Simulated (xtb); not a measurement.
C2H5OSSi: geometry relaxation (part 1 of 3)

The run: geometry relaxation of C2H5OSSi, multiplicity 2, SMILES [CH2]C(=O)S[SiH3]. Method and program: GFN2-xTB (xtb 6.7.1).

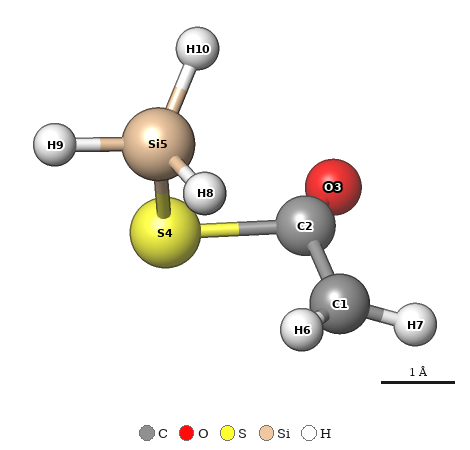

Fig. 1: The input geometry (ball-and-stick view, seen at a tilt; atoms are numbered from 1 in the order of the input). Bond lengths as drawn: C–C 1.59 Å, C–H 0.95 to 1.10 Å, C–O 0.99 Å, C–S 1.93 Å, H–Si 1.38 to 1.44 Å and S–Si 2.17 Å.

**Input file (coord)**
```
$coord
      1.599672061757     -2.627588587247      1.228454261835  c
     -0.164538453671     -2.463163517143     -1.208460959437  c
     -0.335237414509     -3.277540990551     -2.890940819975  o
     -2.903583087749     -0.389321376195      0.025246741025  s
     -0.887906716917      3.169977779537     -0.317700756072  si
      1.545191257584     -1.555206806045      2.664362657632  h
      2.898858772437     -4.225200847528      0.999022613045  h
      1.117092701311      3.151023826507      1.346127507616  h
     -2.759415881701      4.930937966031      0.604901332493  h
     -0.168903721019      3.587777328431     -2.917094629540  h
$end
```

Machine: 1 thread of AMD EPYC (Zen 5), 16 GiB of memory available, shared host.

Launch command:
```bash
xtb coord --ohess loose -u 1 --gfn2 > out.txt
```

**The program's output**
```
* xtb version 6.7.1
   ID    Z sym.   atoms
    1    6 c      1, 2
    2    8 o      3
    3   16 s      4
    4   14 si     5
    5    1 h      6-10

           -------------------------------------------------
          |                Calculation Setup                |
           -------------------------------------------------

          program call               : xtb coord --ohess loose -u 1 --gfn2
          coordinate file            : coord
          omp threads                :                     1

           -------------------------------------------------
          |                 G F N 2 - x T B                 |
           -------------------------------------------------

      * Hamiltonian:
        H0-scaling (s, p, d)           1.850000    2.230000    2.230000
        zeta-weighting                 0.500000
      * Dispersion:
        s8                             2.700000
        a1                             0.520000
        a2                             5.000000
        s9                             5.000000
      * Repulsion:
        kExp                           1.500000    1.000000
        rExp                           1.000000
      * Coulomb:
        alpha                          2.000000
        third order                    shell-resolved
        anisotropic                    true
        a3                             3.000000
        a5                             4.000000
        cn-shift                       1.200000
        cn-exp                         4.000000
        max-rad                        5.000000

          ...................................................
          :                      SETUP                      :
          :.................................................:
          :  # basis functions                  37          :
          :  # atomic orbitals                  35          :
          :  # shells                           17          :
          :  # electrons                        29          :
          :  max. iterations                   250          :
          :  Hamiltonian                  GFN2-xTB          :
          :  restarted?                      false          :
          :  GBSA solvation                  false          :
          :  PC potential                    false          :
          :  electronic temp.          300.0000000     K    :
          :  accuracy                    1.0000000          :
          :  -> integral cutoff          0.2500000E+02      :
          :  -> integral neglect         0.1000000E-07      :
          :  -> SCF convergence          0.1000000E-05 Eh   :
          :  -> wf. convergence          0.1000000E-03 e    :
          :  Broyden damping             0.4000000          :
          :  net charge                          0          :
          :  unpaired electrons                  1          :
          ...................................................

 iter      E             dE          RMSdq      gap      omega  full diag
   1    -15.8509974 -0.158510E+02  0.895E+00    4.25       0.0  T
   2    -15.9606365 -0.109639E+00  0.341E+00    3.67       1.0  T
   3    -15.9559248  0.471168E-02  0.388E+00    2.72       1.0  T
   4    -15.9957792 -0.398544E-01  0.211E+00    3.83       1.0  T
   5    -16.0002684 -0.448921E-02  0.808E-01    3.93       1.0  T
   6    -16.0006683 -0.399872E-03  0.461E-01    3.84       1.0  T
   7    -16.0011810 -0.512665E-03  0.207E-01    3.88       1.0  T
   8    -16.0012122 -0.312525E-04  0.144E-01    3.89       1.0  T
   9    -16.0013071 -0.948662E-04  0.379E-02    3.87       1.0  T
  10    -16.0013027  0.443515E-05  0.434E-02    3.87       1.0  T
  11    -16.0013122 -0.949689E-05  0.532E-03    3.88       5.9  T
  12    -16.0013120  0.137419E-06  0.605E-03    3.88       5.2  T
  13    -16.0013121 -0.104254E-06  0.354E-03    3.88       8.9  T
  14    -16.0013122 -0.604292E-07  0.763E-04    3.88      41.4  T
  15    -16.0013122 -0.205266E-08  0.338E-04    3.88      93.5  T

   *** convergence criteria satisfied after 15 iterations ***

         #    Occupation            Energy/Eh            Energy/eV
      -------------------------------------------------------------
         1        2.0000           -0.8064665             -21.9451
       ...           ...                  ...                  ...
         9        2.0000           -0.4985798             -13.5670
        10        2.0000           -0.4620904             -12.5741
        11        2.0000           -0.4545872             -12.3699
        12        2.0000           -0.4225244             -11.4975
        13        2.0000           -0.3974603             -10.8154
        14        2.0000           -0.3820646             -10.3965
        15        1.0000           -0.3632109              -9.8835 (HOMO)
        16                         -0.2207740              -6.0076 (LUMO)
        17                         -0.2115523              -5.7566
        18                         -0.1951721              -5.3109
        19                         -0.1885148              -5.1297
        20                         -0.1676581              -4.5622
       ...                                ...                  ...
        35                          1.8683491              50.8404
      -------------------------------------------------------------
                  HL-Gap            0.1424368 Eh            3.8759 eV
             Fermi-level           -0.3323151 Eh           -9.0428 eV

 SCC (total)                   0 d,  0 h,  0 min,  0.006 sec
 SCC setup                      ...        0 min,  0.000 sec (  1.185%)
 Dispersion                     ...        0 min,  0.000 sec (  0.558%)
 classical contributions        ...        0 min,  0.000 sec (  0.257%)
 integral evaluation            ...        0 min,  0.001 sec ( 13.151%)
 iterations                     ...        0 min,  0.004 sec ( 58.600%)
 molecular gradient             ...        0 min,  0.001 sec ( 24.822%)
 printout                       ...        0 min,  0.000 sec (  1.274%)

         :::::::::::::::::::::::::::::::::::::::::::::::::::::
         ::                     SUMMARY                     ::
         :::::::::::::::::::::::::::::::::::::::::::::::::::::
         :: total energy             -15.687754729504 Eh    ::
         :: gradient norm              0.953452213891 Eh/a0 ::
         :: HOMO-LUMO gap              3.875903502003 eV    ::
         ::.................................................::
         :: SCC energy               -16.001305536897 Eh    ::
         :: -> isotropic ES            0.033439649076 Eh    ::
         :: -> anisotropic ES          0.001955741237 Eh    ::
         :: -> anisotropic XC          0.004205516807 Eh    ::
         :: -> dispersion             -0.007301240157 Eh    ::
         :: repulsion energy           0.313550807393 Eh    ::
         :: add. restraining           0.000000000000 Eh    ::
         :: total charge               0.000000000004 e     ::
         :::::::::::::::::::::::::::::::::::::::::::::::::::::

      -----------------------------------------------------------
     |                   =====================                   |
     |                        A N C O P T                        |
     |                   =====================                   |
     |               Approximate Normal Coordinate               |
     |                Rational Function Optimizer                |
      -----------------------------------------------------------
      -----------------------------------------------------------
     |                   =====================                   |
     |                        A N C O P T                        |
     |                   =====================                   |
     |               Approximate Normal Coordinate               |
     |                Rational Function Optimizer                |
      -----------------------------------------------------------

          ...................................................
          :                      SETUP                      :
          :.................................................:
          :   optimization level             loose          :
          :   max. optcycles                   200          :
          :   ANC micro-cycles                  20          :
          :   degrees of freedom                24          :
          :.................................................:
          :   RF solver                   davidson          :
          :   write xtbopt.log                true          :
          :   linear?                        false          :
          :   energy convergence         0.5000000E-04 Eh   :
          :   grad. convergence          0.4000000E-02 Eh/α :
          :   maxmium RF displ.          1.0000000          :
          :   Hlow (freq-cutoff)         0.1000000E-01      :
          :   Hmax (freq-cutoff)         5.0000000          :
          :   S6 in model hess.         20.0000000          :
          ...................................................

generating ANC from exact Hessian ...
Using Lindh-Hessian (1995)
 Shifting diagonal of input Hessian by    1.0320550109682792E-002
 Lowest  eigenvalues of input Hessian
    0.010000    0.000000    0.000000    0.000000    0.000000    0.000000
    0.000000    0.011148    0.011531    0.014522    0.014983    0.016782
    0.032280    0.043401    0.044119    0.050853    0.068250    0.080538
 Highest eigenvalues
    0.666290    0.771124    0.789977    1.176952    1.557619    3.184805

........................................................................
.............................. CYCLE    1 ..............................
........................................................................

 iter      E             dE          RMSdq      gap      omega  full diag
   1    -16.0013122 -0.160013E+02  0.981E-05    3.88       0.0  T
   2    -16.0013122  0.352035E-09  0.240E-04    3.88     131.6  T
   3    -16.0013122 -0.395428E-09  0.335E-05    3.88     944.4  T
     SCC iter.                  ...        0 min,  0.001 sec
     gradient                   ...        0 min,  0.001 sec
 * total energy  :   -15.6877547 Eh     change       -0.5759446E-09 Eh
   gradient norm :     0.9534503 Eh/α   predicted     0.0000000E+00 (-100.00%)
   displ. norm   :     0.3062902 α      lambda       -0.2755806E+00
   maximum displ.:     0.2709953 α      in ANC's #24, #23, #17, ...

........................................................................
.............................. CYCLE    2 ..............................
........................................................................

 iter      E             dE          RMSdq      gap      omega  full diag
   1    -15.8453059 -0.158453E+02  0.439E+00    3.07       0.0  T
   2    -15.9027868 -0.574808E-01  0.341E+00    3.14       1.0  T
   3    -15.9499882 -0.472014E-01  0.173E+00    3.91       1.0  T
   4    -15.9574445 -0.745634E-02  0.660E-01    3.91       1.0  T
   5    -15.9571018  0.342678E-03  0.609E-01    3.79       1.0  T
   6    -15.9536746  0.342727E-02  0.103E+00    3.82       1.0  T
   7    -15.9570454 -0.337082E-02  0.587E-01    3.82       1.0  T
   8    -15.9582729 -0.122755E-02  0.226E-01    3.82       1.0  T
   9    -15.9585009 -0.228017E-03  0.301E-02    3.82       1.1  T
  10    -15.9584732  0.277861E-04  0.819E-02    3.82       1.0  T
  11    -15.9585012 -0.280637E-04  0.184E-02    3.82       1.7  T
  12    -15.9585025 -0.132629E-05  0.385E-03    3.82       8.2  T
  13    -15.9585025  0.693124E-07  0.547E-03    3.82       5.8  T
  14    -15.9585026 -0.130309E-06  0.390E-04    3.82      81.1  T
  15    -15.9585026  0.111958E-08  0.590E-04    3.82      53.6  T
     SCC iter.                  ...        0 min,  0.003 sec
     gradient                   ...        0 min,  0.001 sec
 * total energy  :   -15.8079487 Eh     change       -0.1201940E+00 Eh
   gradient norm :     0.1087070 Eh/α   predicted    -0.1507169E+00 (  25.39%)
   displ. norm   :     0.2701415 α      lambda       -0.1687695E-01
   maximum displ.:     0.1274427 α      in ANC's #15, #9, #17, ...

........................................................................
.............................. CYCLE    3 ..............................
........................................................................

 iter      E             dE          RMSdq      gap      omega  full diag
   1    -15.9688507 -0.159689E+02  0.124E+00    4.15       0.0  T
   2    -15.9558914  0.129592E-01  0.178E+00    3.91       1.0  T
   3    -15.9722800 -0.163886E-01  0.515E-01    4.18       1.0  T
   4    -15.9723530 -0.730160E-04  0.404E-01    4.13       1.0  T
   5    -15.9731076 -0.754610E-03  0.112E-01    4.15       1.0  T
   6    -15.9731473 -0.396212E-04  0.296E-02    4.15       1.1  T
   7    -15.9731470  0.234245E-06  0.130E-02    4.15       2.4  T
   8    -15.9731474 -0.369708E-06  0.663E-03    4.15       4.8  T
   9    -15.9731474  0.891448E-08  0.337E-03    4.15       9.4  T
  10    -15.9731474 -0.438392E-07  0.554E-04    4.15      57.1  T
  11    -15.9731474  0.352038E-10  0.552E-04    4.15      57.3  T
     SCC iter.                  ...        0 min,  0.002 sec
     gradient                   ...        0 min,  0.001 sec
 * total energy  :   -15.8174952 Eh     change       -0.9546460E-02 Eh
   gradient norm :     0.0192775 Eh/α   predicted    -0.9054283E-02 (  -5.16%)
   displ. norm   :     0.1000053 α      lambda       -0.6454731E-03
   maximum displ.:     0.0513035 α      in ANC's #4, #3, #9, ...

........................................................................
.............................. CYCLE    4 ..............................
........................................................................
```

Cost: the xtb run behind this (10 atoms in its input) took 0.29 s (wall time) on one thread of AMD EPYC 9R45 (Zen 5). The machine was shared with other jobs.
